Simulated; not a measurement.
# LiPbCl2: geometry relaxation

- system: LiPbCl2 (4 atoms in the cell)
- method: DFT PBE, scalar-relativistic, plane waves, PAW, no spin polarisation

The structure was made by a generator, so it may or may not be a known phase.

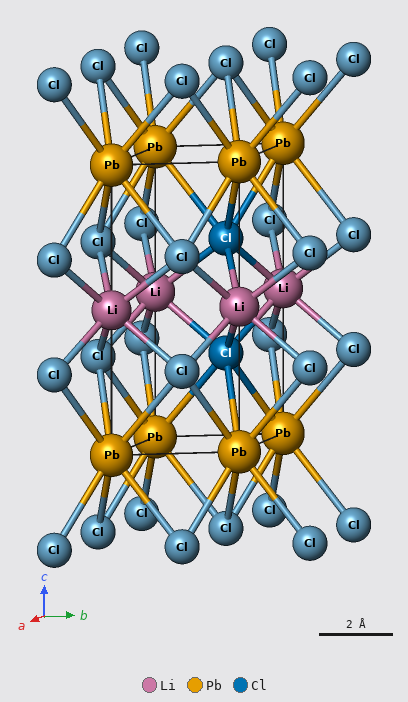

The starting structure (ball-and-stick view of the cell of the calculation, seen slightly off an axis; neighbours outside the cell are drawn fainter). An atom can appear more than once, as a periodic image.

Results in brief:

```csv
quantity,value
outcome,converged
space group (tolerance 0.01 Å),P-6m2 (187)
electrons treated,31
free energy,−14274.7986 eV
Fermi energy,6.143 eV
gap on the k-point mesh,none (metallic)
pressure,0.00 GPa
final volume,90.81 Å³
largest force (length of the vector) at the end,under 0.001 eV/Å
final cell,"a = 3.597 Å, b = 3.597 Å, c = 8.105 Å, α = 90.00°, β = 90.00°, γ = 120.00°"
hardware,"1 thread of Intel Xeon @ 2.50GHz (Skylake/Cascade Lake), 189 GiB of memory available, shared host"
wall time,2 min
peak memory,0.45 GiB
```

Remarks:

Spin–orbit coupling is left out, which matters for Pb. The cell holds an odd number of electrons but the run has no spin polarisation, so a band is left half filled.

The input:
```yaml
crystal:
  lattice:
    - [3.5913605948, 0.0, 0.0]
    - [-1.7956802974, 3.1102095092, 0.0]
    - [0.0, 0.0, 8.1124480075]
  atoms:
    - { symbol: Li, position: [0.0, 0.0, 0.5] }
    - { symbol: Pb, position: [0.0, 0.0, 0.0] }
    - { symbol: Cl, position: [0.3333333333, 0.6666666667, 0.6977574832] }
    - { symbol: Cl, position: [0.3333333333, 0.6666666667, 0.3022425168] }
basis:
  ecutwfc: 420
kpoints:
  mp_grid: { grid: [12, 12, 6] }
hamiltonian:
  xc: pbe
scf:
  occupations: { method: fermi_dirac, width: 0.15 }
output:
  forces: true
  stress: true
  eigenvalues: true
relax:
  adjacent_minimum: "off"
  f_tol: 0.001
  max_steps: 60
  cell: { stress_tol: 0.01 }
```

Run as:
```bash
dft run input.yaml --threads 1 --pin off --max-ram 2560MiB --backend cpu --events-out ev --progress --plain --runs-dir out
```

Log:
```
Engine: dft, x86_64-unknown-linux-gnu
Pseudopotentials: kind: paw
Pseudopotential: Li, paw, valence charge 3, recommended cutoff 420 eV (normal), Li.paw
Pseudopotential: Pb, paw, valence charge 14, recommended cutoff 420 eV (normal), Pb.paw
Pseudopotential: Cl, paw, valence charge 7, recommended cutoff 420 eV (normal), Cl.paw
Functional definition: PBE
  parameter kappa = 0.804
  parameter beta = 0.06672455060314922
  exchange = pbe_x(kappa = kappa, mu = beta*pi^2/3)
  correlation = pbe_c(beta = beta)
Crystal: 4 atoms, lattice volume = 90.615 Å³
Basis set: ecut = 420 eV, 1743 PW (Γ), exchange–correlation on 50×50×120 points (8 copies of the dense FFT grid, shifted against one another)
Bands: 20, of which v1, the nominal top of the filled ones, is band 16 counted from 1 (15 counted from 0)
Symmetry: 12 space group operations
Space group: P-6m2 (ITA 187), of the structure as read, at distance tolerance 4.5e-5 Å
k-points: 76 of 864 (time reversal used)
Non-local potential: Li, projectors of the file, l = 0: 3, l = 1: 2, l = 2: 1
Non-local potential: Pb, projectors of the file, l = 0: 2, l = 1: 2, l = 2: 2, l = 3: 2
Non-local potential: Cl, projectors of the file, l = 0: 2, l = 1: 2, l = 2: 2
PAW form: soft (Blöchl's): semilocal exchange-correlation on the pseudo side does not see the compensation charge
PAW one-centre angular grid: Li, 110 points (default); XC on 64 Gauss nodes
PAW one-centre angular grid: Pb, 590 points (default); XC on 64 Gauss nodes
PAW one-centre angular grid: Cl, 110 points (default); XC on 64 Gauss nodes
Initial density: superposition of atomic densities (neutral atoms: chi_scale 0, normalization atom), corrected by the library's trained network
Initial wavefunctions: pseudopotential atomic-orbital guess
Functional: x = pbe(κ = 0.804, μ = 0.2195149727645171), c = pbe(β = 0.06672455060314922)
SCF iter   1: F=—  HF=-14274.807181 eV  |F-HF|=—  |Δ(HF+E_count)|=         —  Δρ=2.89e-3  dr2=2.26e-2  ethr=1.77e-3  ⟨swp⟩=6.3  Hψ=7678  notcnv=0
preconditioner: auto → LDOS  [metal: Δε(μ)=0.082 eV  Ē_g=14.263 eV  σ=0.150 eV  W_gap=0.13  n_scr=22 (ndim 8)  ℏωp=21.0 eV  f_vac=0.012  D(μ)=0.66/eV (n_scr^D=2)  β→1.0]
SCF iter   2: F=—  HF=-14274.799660 eV  |F-HF|=—  |Δ(HF+E_count)|=   7.52e-3  Δρ=1.62e-3  dr2=4.17e-3  ethr=7.28e-5  ⟨swp⟩=2.1  Hψ=2626  notcnv=0
SCF iter   3: F=—  HF=-14274.799288 eV  |F-HF|=—  |Δ(HF+E_count)|=   3.72e-4  Δρ=1.09e-3  dr2=2.50e-3  ethr=1.34e-5  ⟨swp⟩=2.0  Hψ=2247  notcnv=0
SCF iter   4: F=—  HF=-14274.798640 eV  |F-HF|=—  |Δ(HF+E_count)|=   6.48e-4  Δρ=4.67e-4  dr2=2.95e-4  ethr=8.07e-6  ⟨swp⟩=2.0  Hψ=1980  notcnv=0
SCF iter   5: F=—  HF=-14274.798553 eV  |F-HF|=—  |Δ(HF+E_count)|=   8.70e-5  Δρ=1.18e-4  dr2=2.01e-5  ethr=9.51e-7  ⟨swp⟩=2.0  Hψ=1981  notcnv=0
SCF iter   6: F=—  HF=-14274.798528 eV  |F-HF|=—  |Δ(HF+E_count)|=   2.56e-5  Δρ=1.79e-5  dr2=4.33e-7  ethr=6.49e-8  ⟨swp⟩=2.0  Hψ=2025  notcnv=0
SCF iter   7: F=-14274.798528 eV  HF=-14274.798528 eV  |F-HF|=2.56e-9  |Δ(HF+E_count)|=   5.93e-8  Δρ=2.55e-6  dr2=4.54e-9  ethr=3.23e-10  ⟨swp⟩=6.9  Hψ=7474  notcnv=0
SCF 1 converged in 7 iterations: F = -14274.798528 eV  dr2 = 4.54e-9
  greatest PAW one-centre occupation: 1.000 electrons in one spin orbital (limit 2), on the Li atom at site 0 (counted from 0), in its partial waves of l = 0
relax step   1: F+E_penalty+E_count = -14274.79852781 eV  Δ(F+E_penalty+E_count) = +0.000e0 eV  max|allowed force component| = 7.240e-4 eV/Å  Δτ_max = 0.0000 Å  P = +0.050 GPa  Ω = 90.615 Å³  (7 SCF iters, dr2 threshold 1.00e-7 eV, accepted)
Crystal: 4 atoms, lattice volume = 90.799 Å³
Initial density: handed on by an earlier stage of this run
Initial wavefunctions: those handed on with the density
iter 1 solved again at ethr=1.11e-7 eV; its pass at ethr=3.10e-3 eV (dr2=3.45e-5 eV) is discarded
SCF iter   1: F=—  HF=-14274.798614 eV  |F-HF|=—  |Δ(HF+E_count)|=         —  Δρ=9.32e-5  dr2=1.46e-5  ethr=1.11e-7  ⟨swp⟩=3.8  Hψ=9766  notcnv=0
preconditioner: auto → LDOS  [metal: Δε(μ)=0.013 eV  Ē_g=14.254 eV  σ=0.150 eV  W_gap=0.02  n_scr=22 (ndim 8)  ℏωp=21.0 eV  f_vac=0.012  D(μ)=0.69/eV (n_scr^D=2)  β→1.0]
SCF iter   2: F=—  HF=-14274.798598 eV  |F-HF|=—  |Δ(HF+E_count)|=   1.58e-5  Δρ=7.29e-5  dr2=1.82e-5  ethr=4.72e-8  ⟨swp⟩=2.1  Hψ=2096  notcnv=0
SCF iter   3: F=—  HF=-14274.798594 eV  |F-HF|=—  |Δ(HF+E_count)|=   4.30e-6  Δρ=2.51e-5  dr2=1.11e-6  ethr=4.72e-8  ⟨swp⟩=2.0  Hψ=2016  notcnv=0
SCF iter   4: F=-14274.798594 eV  HF=-14274.798594 eV  |F-HF|=1.53e-9  |Δ(HF+E_count)|=   2.79e-7  Δρ=3.78e-6  dr2=1.36e-8  ethr=9.15e-11  ⟨swp⟩=4.2  Hψ=7265  notcnv=0
SCF 2 converged in 4 iterations: F = -14274.798594 eV  dr2 = 1.36e-8
relax step   2: F+E_penalty+E_count = -14274.79859369 eV  Δ(F+E_penalty+E_count) = -6.588e-5 eV  max|allowed force component| = 8.975e-3 eV/Å  Δτ_max = 0.0012 Å  P = +0.009 GPa  Ω = 90.799 Å³  energy of the carried Pulay correction = -1.100e-5 eV  (4 SCF iters, dr2 threshold 2.84e-8 eV, accepted)
Crystal: 4 atoms, lattice volume = 90.858 Å³
iter 1 solved again at ethr=1.85e-8 eV; its pass at ethr=3.10e-3 eV (dr2=5.72e-6 eV) is discarded
SCF iter   1: F=—  HF=-14274.798627 eV  |F-HF|=—  |Δ(HF+E_count)|=         —  Δρ=7.30e-5  dr2=3.86e-6  ethr=1.85e-8  ⟨swp⟩=3.0  Hψ=8854  notcnv=0
preconditioner: auto → LDOS  [metal: Δε(μ)=0.015 eV  Ē_g=14.251 eV  σ=0.150 eV  W_gap=0.02  n_scr=22 (ndim 8)  ℏωp=21.0 eV  f_vac=0.012  D(μ)=0.68/eV (n_scr^D=2)  β→1.0]
SCF iter   2: F=—  HF=-14274.798604 eV  |F-HF|=—  |Δ(HF+E_count)|=   2.23e-5  Δρ=2.18e-5  dr2=8.57e-7  ethr=1.25e-8  ⟨swp⟩=2.2  Hψ=2530  notcnv=0
SCF iter   3: F=—  HF=-14274.798604 eV  |F-HF|=—  |Δ(HF+E_count)|=   1.69e-7  Δρ=1.23e-5  dr2=3.44e-7  ethr=2.77e-9  ⟨swp⟩=2.0  Hψ=2222  notcnv=0
SCF iter   4: F=—  HF=-14274.798604 eV  |F-HF|=—  |Δ(HF+E_count)|=   9.45e-8  Δρ=3.59e-6  dr2=1.73e-8  ethr=1.11e-9  ⟨swp⟩=2.0  Hψ=2000  notcnv=0
SCF iter   5: F=-14274.798604 eV  HF=-14274.798604 eV  |F-HF|=2.20e-10  |Δ(HF+E_count)|=   5.34e-9  Δρ=6.51e-7  dr2=6.37e-10  ethr=3.45e-11  ⟨swp⟩=4.2  Hψ=5072  notcnv=0
SCF 3 converged in 5 iterations: F = -14274.798604 eV  dr2 = 6.37e-10
relax step   3: F+E_penalty+E_count = -14274.79860421 eV  Δ(F+E_penalty+E_count) = -1.053e-5 eV  max|allowed force component| = 8.566e-3 eV/Å  Δτ_max = 0.0029 Å  P = -0.014 GPa  Ω = 90.858 Å³  energy of the carried Pulay correction = -1.449e-5 eV  (5 SCF iters, dr2 threshold 1.07e-8 eV, accepted)
Crystal: 4 atoms, lattice volume = 90.807 Å³
iter 1 solved again at ethr=5.85e-9 eV; its pass at ethr=3.10e-3 eV (dr2=1.81e-6 eV) is discarded
SCF iter   1: F=—  HF=-14274.798644 eV  |F-HF|=—  |Δ(HF+E_count)|=         —  Δρ=3.39e-5  dr2=1.47e-6  ethr=5.85e-9  ⟨swp⟩=3.0  Hψ=8687  notcnv=0
preconditioner: auto → LDOS  [metal: Δε(μ)=0.014 eV  Ē_g=14.253 eV  σ=0.150 eV  W_gap=0.02  n_scr=22 (ndim 8)  ℏωp=21.0 eV  f_vac=0.012  D(μ)=0.68/eV (n_scr^D=2)  β→1.0]
SCF iter   2: F=—  HF=-14274.798622 eV  |F-HF|=—  |Δ(HF+E_count)|=   2.20e-5  Δρ=1.82e-5  dr2=1.12e-6  ethr=4.74e-9  ⟨swp⟩=2.0  Hψ=2705  notcnv=0
SCF iter   3: F=—  HF=-14274.798622 eV  |F-HF|=—  |Δ(HF+E_count)|=   2.80e-7  Δρ=7.43e-6  dr2=1.17e-7  ethr=3.62e-9  ⟨swp⟩=2.0  Hψ=2016  notcnv=0
SCF iter   4: F=-14274.798622 eV  HF=-14274.798622 eV  |F-HF|=9.13e-10  |Δ(HF+E_count)|=   2.97e-8  Δρ=1.35e-6  dr2=2.46e-9  ethr=1.48e-11  ⟨swp⟩=3.1  Hψ=5735  notcnv=0
SCF 4 converged in 4 iterations: F = -14274.798622 eV  dr2 = 2.46e-9
relax step   4: F+E_penalty+E_count = -14274.79862203 eV  Δ(F+E_penalty+E_count) = -1.782e-5 eV  max|allowed force component| = 1.534e-4 eV/Å  Δτ_max = 0.0014 Å  P = +0.000 GPa  Ω = 90.807 Å³  energy of the carried Pulay correction = -1.147e-5 eV  (4 SCF iters, dr2 threshold 4.59e-9 eV, accepted)
Initial wavefunctions: pseudopotential atomic-orbital guess (no wavefunctions were taken with the density)
iter 1 solved again at ethr=2.85e-7 eV; its pass at ethr=3.10e-3 eV (dr2=8.84e-5 eV) is discarded
SCF iter   1: F=—  HF=-14274.798651 eV  |F-HF|=—  |Δ(HF+E_count)|=         —  Δρ=1.47e-5  dr2=9.37e-9  ethr=2.85e-7  ⟨swp⟩=3.4  Hψ=11889  notcnv=0
eigensolver tolerance schedule: the retry pair's looser diagonalisation over-reported the residual by 9429.97 of it (diagonalisation noise at 6.52 of the residual, at the tolerance the schedule requests for it); recorded, not acted on — ethr = c·dr2/N_el stays at c = 1.0e-1
SCF iter   2: F=—  HF=-14274.798634 eV  |F-HF|=—  |Δ(HF+E_count)|=   1.73e-5  Δρ=2.52e-6  dr2=8.28e-9  ethr=3.02e-11  ⟨swp⟩=2.7  Hψ=3215  notcnv=0
SCF iter   3: F=—  HF=-14274.798634 eV  |F-HF|=—  |Δ(HF+E_count)|=   2.71e-8  Δρ=1.29e-6  dr2=5.82e-10  ethr=2.67e-11  ⟨swp⟩=2.9  Hψ=2670  notcnv=0
SCF iter   4: F=—  HF=-14274.798634 eV  |F-HF|=—  |Δ(HF+E_count)|=   2.40e-8  Δρ=3.30e-7  dr2=7.14e-11  ethr=1.88e-12  ⟨swp⟩=2.0  Hψ=2048  notcnv=0
SCF iter   5: F=—  HF=-14274.798634 eV  |F-HF|=—  |Δ(HF+E_count)|=   1.27e-9  Δρ=8.13e-8  dr2=4.02e-12  ethr=1.00e-12  ⟨swp⟩=1.0  Hψ=1520  notcnv=0
SCF iter   6: F=-14274.798634 eV  HF=-14274.798634 eV  |F-HF|=1.82e-12  |Δ(HF+E_count)|=  7.46e-11  Δρ=2.01e-8  dr2=3.52e-13  ethr=1.00e-12  ⟨swp⟩=5.8  Hψ=6629  notcnv=0
SCF 5 converged in 6 iterations: F = -14274.798634 eV  dr2 = 3.52e-13
relax step   5: F+E_penalty+E_count = -14274.79863370 eV  Δ(F+E_penalty+E_count) = -1.167e-5 eV  max|allowed force component| = 1.615e-4 eV/Å  Δτ_max = 0.0000 Å  P = +0.000 GPa  Ω = 90.807 Å³  stress off target by 1.67e-3 GPa  SCF on the basis re-selected at this cell (its energy is not comparable with the rows above)  (6 SCF iters)
```

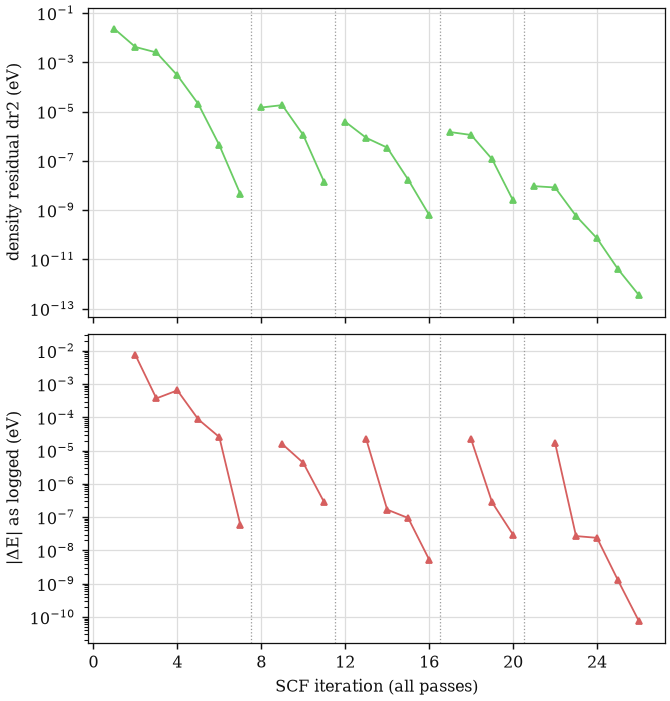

Convergence of the self-consistent field: density residual dr2 and size of the energy change against the SCF iteration. The dotted lines part the SCF passes of the relaxation: geometry steps, rejected trials and re-solves on a re-selected basis. The 5 passes take 4 to 7 iterations each, 26 in all.

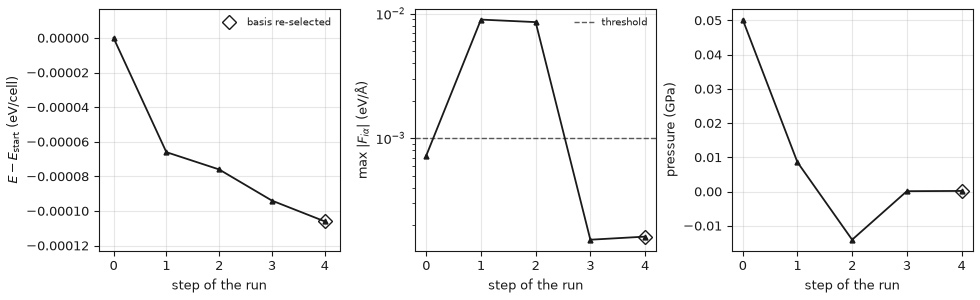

Progress of the relaxation, step by step (the first geometry is step 0 here and step 1 in the log). The atoms keep their places relative to the cell (all moves are under 0.005 Å). Cell: a = b 3.591 → 3.597 Å (+0.2 %), c 8.112 → 8.105 Å (−0.1 %). Volume +0.2 %. The space group stays P-6m2 (No. 187). The energy falls by 0.1 meV per cell of the calculation in 3 geometry steps. Largest force component: 0.00072 eV/Å at the start, 0.00016 eV/Å at the end. Pressure: 0.05 GPa at the start and 0.00 GPa at the end. A last SCF at the same geometry on a re-selected plane-wave basis shifts the energy by next to nothing (0.0 meV per cell of the calculation).

```
basis re-selected at this cell: Δ(F+E_penalty+E_count) = -1.167e-5 eV, ΔP = +0.000 GPa vs the last step (what re-selecting the basis moved, of the pressure what is left beyond the Pulay correction that the steps carried, after the strain that the cell walked since its last selection, with what the two solves' SCF thresholds leave and, on support functions, any second-order correction that the steps lacked; it is no measure of the basis error at this ecutwfc). This SCF's stress stands 1.67e-3 GPa from its target on what of the cell is left free (relax.cell.stress_tol is 1.00e-2 GPa) and its largest allowed force component is 1.62e-4 eV/Å (relax.f_tol is 1.00e-3 eV/Å): within both
SCF converged after 6 iterations
Free energy (F): -14274.798634 eV
Harris-Foulkes:  -14274.798634 eV  (|F-HF|=1.82e-12)
Internal energy: -14274.746879 eV  (E = F + TS)
E sigma→0 (E₀):  -14274.772756 eV
Entropy (-TS):   -0.051755 eV (-12.939 meV/atom)
Fermi energy:    6.143078 eV
--- Per-component energies (eV) ---
  E_band       = -194.077164
  E_kinetic    = 630.915069
  E_local      = -1826.569627  (includes V_loc(G=0)·N_el)
  E_nonlocal   = 373.574205
  E_hartree    = 678.485547
  E_xc         = -446.091671
  E_vxc        = -390.617703  (∫ρ·V_xc dr)
  E_paw        = -11743.507963  (= ΣΔE_a)
  E_vpaw       = -338.350442  (= ΣTr[D̂ρ^β])
  E_aug_tail   = 0.000239  (compensation charges beyond the density's cutoff)
  E_ewald      = -1941.552679
  E_smearing   = -0.051755  (= −TS)
  E_closure    = 0.000000  (closes the sum)
  Σ components = -14274.798634   (vs F -14274.798634, Δ=0.00e0)
--- Forces (eV/Å), atoms counted from 1 ---
  atom   1  Li     0.00000000    -0.00000000     0.00000000
  atom   2  Pb     0.00000000     0.00000000     0.00000000
  atom   3  Cl    -0.00000000     0.00000000    -0.00016154
  atom   4  Cl     0.00000000     0.00000000     0.00016154
  max |Σ_I F_I| component: 3.01e-17 eV/Å
--- Stress (GPa, compression-positive) ---
       -0.000569       0.000000       0.000000
        0.000000      -0.000569       0.000000
        0.000000       0.000000       0.001671
  P = ⅓ Tr σ = 0.0002 GPa (0.002 kbar)
--- Band table (eV; the first three rows and the last of 76) ---
  k-point 0: bands = ["-39.9847", "-11.2445", "-11.1294", "-11.1294", "-11.0764", "-11.0764", "-9.4889", "-9.1447", "-3.7111", "2.2290", "2.2519", "3.7766", "3.7766", "4.0475", "4.0475", "8.1972", "10.9314", "11.9904", "11.9904", "13.0829"]
  k-point 1: bands = ["-39.9847", "-11.2443", "-11.1294", "-11.1294", "-11.0764", "-11.0764", "-9.4754", "-9.1624", "-3.6832", "1.5826", "2.9735", "3.7815", "3.7815", "4.0419", "4.0419", "8.0103", "11.0861", "12.0017", "12.0017", "12.8963"]
  k-point 2: bands = ["-39.9847", "-11.2438", "-11.1294", "-11.1294", "-11.0764", "-11.0764", "-9.4426", "-9.2035", "-3.6255", "1.1215", "3.6119", "3.7920", "3.7920", "4.0300", "4.0300", "7.6321", "11.4401", "12.0249", "12.0249", "12.5030"]
  k-point 75: bands = ["-39.9827", "-11.1769", "-11.1433", "-11.1097", "-11.0526", "-11.0414", "-8.8563", "-8.6214", "-1.2884", "1.7604", "1.9561", "1.9919", "2.1211", "2.5973", "2.8077", "5.6918", "7.0973", "8.8452", "11.0108", "13.8603"]
--- Relaxed structure (4 steps of the walk, 4 accepted, 1 SCFs on fresh bases) ---
  F+E_penalty+E_count = -14274.79863370 eV   max|allowed force component| = 1.615e-4 eV/Å   (the final SCF, on the basis selected at the relaxed cell)
  cell:  # Å, volume = 90.8072 Å³
    - [3.59679453394871, 0.0, 0.0]
    - [-1.798397266974355, 3.1149154385925932, 0.0]
    - [0.0, 0.0, 8.105103049595893]
  atoms:
    - { symbol: Li, position: [0.0, -2.7755575615628914e-17, 0.5] }
    - { symbol: Pb, position: [0.0, -2.7755575615628914e-17, 1.3364673295695133e-20] }
    - { symbol: Cl, position: [0.3333333333333333, 0.6666666666666666, 0.6977880903446773] }
    - { symbol: Cl, position: [0.3333333333333333, 0.6666666666666666, 0.3022119096553226] }
```

Trajectory as extended XYZ (Å, eV, eV/Å), 5 frames, from step=1 to step=5:
```
4
Lattice="3.5914 0.0000 0.0000 -1.7957 3.1102 0.0000 0.0000 0.0000 8.1124" Properties=species:S:1:pos:R:3:forces:R:3 step=1 energy=-14274.79853 pressure_GPa=0.05
Li    0.0000    0.0000    4.0562    0.0000   0.0000   0.0000
Pb    0.0000    0.0000    0.0000    0.0000   0.0000   0.0000
Cl    0.0000    2.0735    5.6605    0.0000   0.0000  -0.0007
Cl    0.0000    2.0735    2.4519    0.0000   0.0000   0.0007
4
Lattice="3.5978 0.0000 0.0000 -1.7989 3.1158 0.0000 0.0000 0.0000 8.0997" Properties=species:S:1:pos:R:3:forces:R:3 step=2 energy=-14274.79859 pressure_GPa=0.01
Li    0.0000    0.0000    4.0498    0.0000   0.0000   0.0000
Pb    0.0000    0.0000    0.0000    0.0000   0.0000   0.0000
Cl    0.0000    2.0772    5.6504    0.0000   0.0000   0.0090
Cl    0.0000    2.0772    2.4493    0.0000   0.0000  -0.0090
4
Lattice="3.5976 0.0000 0.0000 -1.7988 3.1156 0.0000 0.0000 0.0000 8.1059" Properties=species:S:1:pos:R:3:forces:R:3 step=3 energy=-14274.79860 pressure_GPa=-0.01
Li    0.0000    0.0000    4.0530    0.0000   0.0000   0.0000
Pb    0.0000    0.0000    0.0000    0.0000   0.0000   0.0000
Cl    0.0000    2.0771    5.6577    0.0000   0.0000  -0.0086
Cl    0.0000    2.0771    2.4483    0.0000   0.0000   0.0086
4
Lattice="3.5968 0.0000 0.0000 -1.7984 3.1149 0.0000 0.0000 0.0000 8.1051" Properties=species:S:1:pos:R:3:forces:R:3 step=4 energy=-14274.79862 pressure_GPa=0.00
Li    0.0000    0.0000    4.0526    0.0000   0.0000   0.0000
Pb    0.0000    0.0000    0.0000    0.0000   0.0000   0.0000
Cl    0.0000    2.0766    5.6556    0.0000   0.0000  -0.0002
Cl    0.0000    2.0766    2.4495    0.0000   0.0000   0.0002
4
Lattice="3.5968 0.0000 0.0000 -1.7984 3.1149 0.0000 0.0000 0.0000 8.1051" Properties=species:S:1:pos:R:3:forces:R:3 step=5 energy=-14274.79863 pressure_GPa=0.00
Li    0.0000    0.0000    4.0526    0.0000   0.0000   0.0000
Pb    0.0000    0.0000    0.0000    0.0000   0.0000   0.0000
Cl    0.0000    2.0766    5.6556    0.0000   0.0000  -0.0002
Cl    0.0000    2.0766    2.4495    0.0000   0.0000   0.0002
```

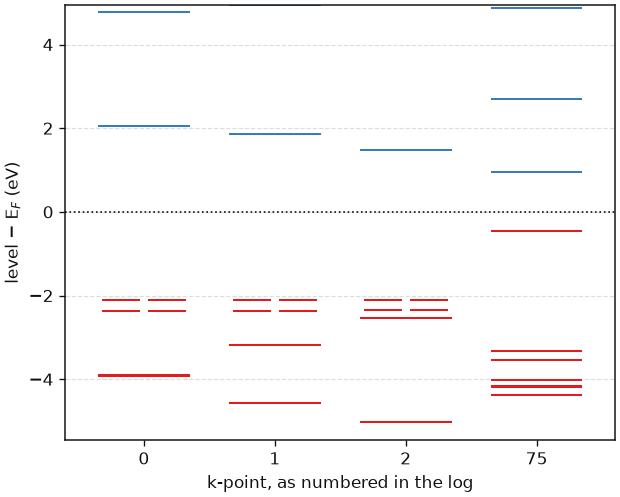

Kohn–Sham levels near the Fermi level (dotted) at the few k-points that the log prints; levels within 0.02 eV of each other stand side by side. The system is metallic on the full mesh.
